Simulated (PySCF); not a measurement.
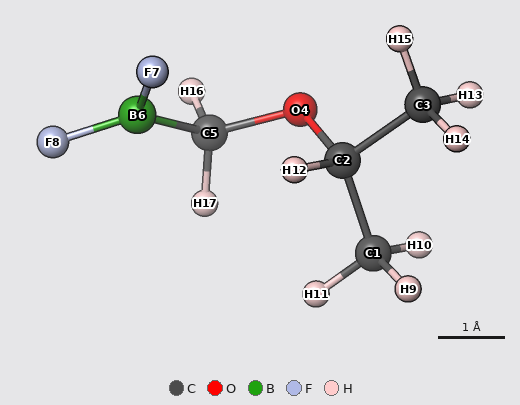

*The input geometry (ball-and-stick view, seen at a tilt; atoms are numbered from 1 in the order of the input).*

Bond lengths as drawn: B–C 1.64 Å, B–F 1.35 to 1.36 Å, C–C 1.57 to 1.58 Å, C–H 1.12 to 1.14 Å and C–O 1.46 to 1.47 Å.

## Run report: C$_{4}$H$_{9}$BF$_{2}$O, spin–spin coupling calculation

C$_{4}$H$_{9}$BF$_{2}$O, computed with LDA/pcseg-1 indirect spin-spin coupling, non-relativistic, gas phase (PySCF 2.14.0).

Some settings of this run were made unusual or wrong on purpose. The geometry comes from this level: GFN2-xTB, altered. Figures and captions count atoms from 1; the log counts them from 0 in places.

**Input**
```
{"job": {"kind": "j", "xc": "LDA", "basis": "pcseg-1", "scf": {"max_cycle": 52}}, "charge": 0, "multiplicity": 1}
C     -1.244049     1.060866    -0.846839
C     -0.624231     0.102480     0.241190
C     -1.752292    -0.616527     1.064074
O      0.185125    -0.956189    -0.368793
C      1.524558    -0.564599    -0.787377
B      2.574604    -0.124430     0.392959
F      2.356599    -0.229232     1.723753
F      3.801012     0.367423     0.075151
H     -1.894362     1.824944    -0.351618
H     -1.861991     0.464342    -1.565574
H     -0.442839     1.595991    -1.418532
H      0.025439     0.711634     0.943939
H     -2.388569    -1.225337     0.373863
H     -2.389516     0.139189     1.587691
H     -1.292792    -1.300503     1.820461
H      1.937718    -1.478679    -1.308242
H      1.478377     0.241019    -1.586313
```

The first line tells a small driver script what to run in PySCF; the rest is the geometry in Å.

Launched with:
```bash
OMP_NUM_THREADS=1 python <driver script> task.json out
```

**What the program printed**
```
final grid: 138808 points
cycle   1  E = -453.9318859546  dE =  2.955e-01  |g| = 7.864e-01  |ddm| = 3.828e+00
cycle   2  E = -453.5442134349  dE =  3.877e-01  |g| = 1.613e+00  |ddm| = 2.395e+00
cycle   3  E = -454.0558415436  dE = -5.116e-01  |g| = 2.104e-01  |ddm| = 1.778e+00
cycle   4  E = -454.0647823790  dE = -8.941e-03  |g| = 6.354e-02  |ddm| = 2.129e-01
cycle   5  E = -454.0654978726  dE = -7.155e-04  |g| = 2.256e-02  |ddm| = 5.909e-02
cycle   6  E = -454.0655802815  dE = -8.241e-05  |g| = 7.754e-03  |ddm| = 2.170e-02
cycle   7  E = -454.0655927075  dE = -1.243e-05  |g| = 1.077e-03  |ddm| = 7.165e-03
cycle   8  E = -454.0655929042  dE = -1.967e-07  |g| = 5.237e-04  |ddm| = 1.229e-03
cycle   9  E = -454.0655929468  dE = -4.265e-08  |g| = 1.413e-04  |ddm| = 3.973e-04
cycle  10  E = -454.0655929508  dE = -3.979e-09  |g| = 3.405e-05  |ddm| = 1.596e-04
cycle  11  E = -454.0655929510  dE = -1.573e-10  |g| = 2.252e-05  |ddm| = 5.087e-05
converged SCF energy = -454.0655929510

Indirect spin-spin couplings (Hz)
  i      j    bonds     total        FC       PSO       DSO        SD
  0 C    1 C    1     37.539    37.991    -0.673     0.220         -
  0 C    2 C    2      2.190     2.395    -0.211     0.007         -
  0 C    3 O    2     -1.841    -2.034     0.201    -0.008         -
  0 C    4 C    3      0.214     0.181     0.031     0.003         -
  0 C    5 B    4      0.327     0.321     0.006     0.004    -0.003
  0 C    6 F    5      0.357     0.306     0.141    -0.100     0.010
  0 C    7 F    5      0.532     0.567     0.069    -0.100    -0.004
  0 C    8 H    1    118.405   116.816     0.966     0.623         -
  0 C    9 H    1    120.702   119.209     0.842     0.651         -
  0 C   10 H    1    117.599   115.940     1.002     0.657         -
  0 C   11 H    2      3.522     3.562    -0.003    -0.036         -
  0 C   12 H    3      2.725     2.722    -0.024     0.027         -
  0 C   13 H    3      0.447     0.422     0.008     0.017         -
  0 C   14 H    3      7.570     7.728     0.240    -0.398         -
  0 C   15 H    4     -0.236    -0.171     0.183    -0.247         -
  0 C   16 H    4      0.363     0.227    -0.099     0.235         -
  1 C    2 C    1     40.938    41.439    -0.720     0.219         -
  1 C    3 O    1     25.666    26.183    -0.371    -0.147         -
  1 C    4 C    2     -1.603    -1.342    -0.267     0.006         -
  1 C    5 B    3      0.623     0.598    -0.030     0.070    -0.015
  1 C    7 F    4     -0.374    -0.456     0.176    -0.124     0.030
  1 C    8 H    2      2.389     2.286     0.100     0.002         -
  1 C    9 H    2     -2.699    -2.673    -0.033     0.006         -
  1 C   10 H    2     -1.400    -1.340    -0.055    -0.005         -
  1 C   11 H    1    132.487   131.449    -0.121     1.159         -
  1 C   12 H    2     -3.046    -3.015    -0.029    -0.002         -
  1 C   13 H    2      3.061     2.985     0.085    -0.010         -
  1 C   14 H    2     -2.164    -2.126    -0.032    -0.006         -
  1 C   15 H    3      8.851     9.046     0.255    -0.450         -
  1 C   16 H    3      1.263     1.273    -0.079     0.069         -
  2 C    3 O    2    -11.177   -11.279     0.122    -0.020         -
  2 C    4 C    3      4.658     4.699     0.029    -0.070         -
  2 C    5 B    4     -0.207    -0.206     0.019    -0.019    -0.000
  2 C    6 F    5     -0.205    -0.191     0.005     0.009    -0.028
  2 C    8 H    3      0.669     0.634     0.008     0.027         -
  2 C    9 H    3      2.299     2.290    -0.011     0.019         -
  2 C   10 H    3      7.491     7.644     0.239    -0.393         -
  2 C   11 H    2      0.253     0.304    -0.006    -0.045         -
  2 C   12 H    1    120.372   118.888     0.835     0.649         -
  2 C   13 H    1    118.543   116.965     0.958     0.620         -
  2 C   14 H    1    121.696   120.228     0.832     0.636         -
  2 C   16 H    4     -0.300    -0.215     0.192    -0.277         -
  3 O    4 C    1     25.464    26.846    -1.250    -0.131         -
  3 O    5 B    2     -0.597    -0.940     0.380    -0.041     0.004
  3 O    6 F    3     -1.139    -1.666     0.526    -0.034     0.036
  3 O    7 F    3      3.929     2.696     2.152     0.118    -1.037
  3 O    8 H    3     -3.897    -4.128     0.020     0.210         -
  3 O    9 H    3     -0.459    -0.391    -0.022    -0.046         -
  3 O   10 H    3     -0.535    -0.484    -0.046    -0.005         -
  3 O   11 H    2     -1.582    -1.204    -0.390     0.012         -
  3 O   12 H    3     -1.116    -0.938    -0.106    -0.072         -
  3 O   13 H    3    -11.108   -11.220    -0.093     0.205         -
  3 O   14 H    3     -0.941    -0.871     0.007    -0.078         -
  3 O   15 H    2    -10.506    -9.563    -0.931    -0.012         -
  3 O   16 H    2     -2.588    -1.846    -0.792     0.050         -
  4 C    5 B    1     91.788    92.513    -1.376     0.374     0.276
  4 C    6 F    2     18.538    23.498    -6.030     0.003     1.068
  4 C    7 F    2     30.412    35.550    -5.248     0.036     0.073
  4 C   10 H    4      0.170     0.094    -0.158     0.234         -
  4 C   11 H    3      3.716     3.600    -0.086     0.202         -
  4 C   12 H    4     -0.434    -0.347     0.186    -0.273         -
  4 C   13 H    4      1.371     1.476     0.203    -0.308         -
  4 C   14 H    4     -0.234    -0.159     0.099    -0.175         -
  4 C   15 H    1    124.415   123.318     0.204     0.893         -
  4 C   16 H    1    121.377   120.203     0.238     0.936         -
  5 B    6 F    1   -131.532   -83.523   -49.427     1.023     0.395
  5 B    7 F    1   -138.547   -90.882   -48.889     0.985     0.239
  5 B   11 H    4      0.724     0.564    -0.480     0.657    -0.017
  5 B   13 H    5     -0.188    -0.127     0.098    -0.155    -0.004
  5 B   15 H    2     -0.349    -0.657    -0.083     0.262     0.128
  5 B   16 H    2      2.598     2.438    -0.166     0.249     0.077
  6 F    7 F    2   -238.539    34.134  -279.738    -0.660     7.725
  6 F    9 H    6      0.738     1.004     0.523    -0.773    -0.016
  6 F   11 H    5      4.374     4.461    -1.579     1.683    -0.192
  6 F   15 H    3      4.297     3.989     0.806    -0.927     0.429
  6 F   16 H    3      8.284     8.752     0.516    -1.203     0.219
  7 F    9 H    6     -0.217    -0.049     0.479    -0.648     0.001
  7 F   11 H    5      1.409     1.749    -0.115    -0.127    -0.098
  7 F   12 H    6     -0.292    -0.019     0.487    -0.763     0.003
  7 F   13 H    6     -0.329    -0.048     0.390    -0.657    -0.014
  7 F   14 H    6     -0.427    -0.025     0.192    -0.557    -0.038
  7 F   15 H    3      0.137     0.116     0.074    -0.248     0.195
  7 F   16 H    3     -2.279    -1.478    -0.753     0.068    -0.116
  8 H    9 H    2     -7.192    -6.728     1.795    -2.260         -
  8 H   10 H    2     -7.369    -6.953     1.780    -2.196         -
  8 H   11 H    3      0.077     0.042     0.097    -0.061         -
  8 H   12 H    4     -0.369    -0.219     0.293    -0.443         -
  8 H   13 H    4      0.594     0.219    -0.815     1.190         -
  8 H   14 H    4     -0.244     0.199     0.920    -1.364         -
  8 H   15 H    5     -0.464    -0.024     0.916    -1.356         -
  8 H   16 H    5     -0.260    -0.056     0.468    -0.672         -
  9 H   10 H    2     -6.531    -6.126     1.723    -2.128         -
  9 H   11 H    3      6.289     7.101     1.505    -2.317         -
  9 H   13 H    4     -0.364    -0.199     0.343    -0.508         -
  9 H   14 H    4     -0.809    -0.360     0.941    -1.389         -
  9 H   15 H    5     -0.197     0.024     0.432    -0.653         -
 10 H   11 H    3      1.543     1.487    -0.002     0.058         -
 10 H   12 H    4     -0.817    -0.360     0.926    -1.383         -
 10 H   13 H    4     -0.387     0.050     0.882    -1.319         -
 10 H   14 H    4      1.797     2.310     1.106    -1.619         -
 10 H   15 H    5     -0.296    -0.087     0.422    -0.631         -
 10 H   16 H    5      0.430    -0.406    -1.803     2.639         -
 11 H   12 H    3      6.382     7.212     1.513    -2.344         -
 11 H   13 H    3      0.671     0.639     0.073    -0.041         -
 11 H   14 H    3      1.556     1.513     0.035     0.008         -
 11 H   15 H    4     -1.125    -0.588     1.032    -1.569         -
 11 H   16 H    4      0.490     0.415    -0.102     0.177         -
 12 H   13 H    2     -6.946    -6.469     1.829    -2.307         -
 12 H   14 H    2     -6.994    -6.570     1.745    -2.170         -
 12 H   15 H    5     -0.242     0.004     0.501    -0.747         -
 12 H   16 H    5     -0.268     0.028     0.600    -0.897         -
 13 H   14 H    2     -7.088    -6.601     1.836    -2.323         -
 13 H   15 H    5     -0.435    -0.025     0.864    -1.274         -
 13 H   16 H    5     -0.387    -0.056     0.703    -1.034         -
 14 H   15 H    5     -0.186     0.057     0.455    -0.698         -
 14 H   16 H    5     -0.409    -0.019     0.788    -1.178         -
 15 H   16 H    2    -11.083   -10.928     1.203    -1.359         -
```

**Outcome**

- outcome: converged
- total energy: −454.065593 hartree
- HOMO: −6.00 eV
- LUMO: −1.56 eV
- dipole moment: 1.40 D
- hardware: 1 CPU thread, shared host
- wall time: 17 s
- peak memory: 0.59 GiB

**What went wrong**

Some settings of this run were drawn to be unusual or wrong. It converged; results that depend on the unusual settings are not reference values.

Hardware: one thread of Arm Neoverse V1. The machine was shared with other jobs.
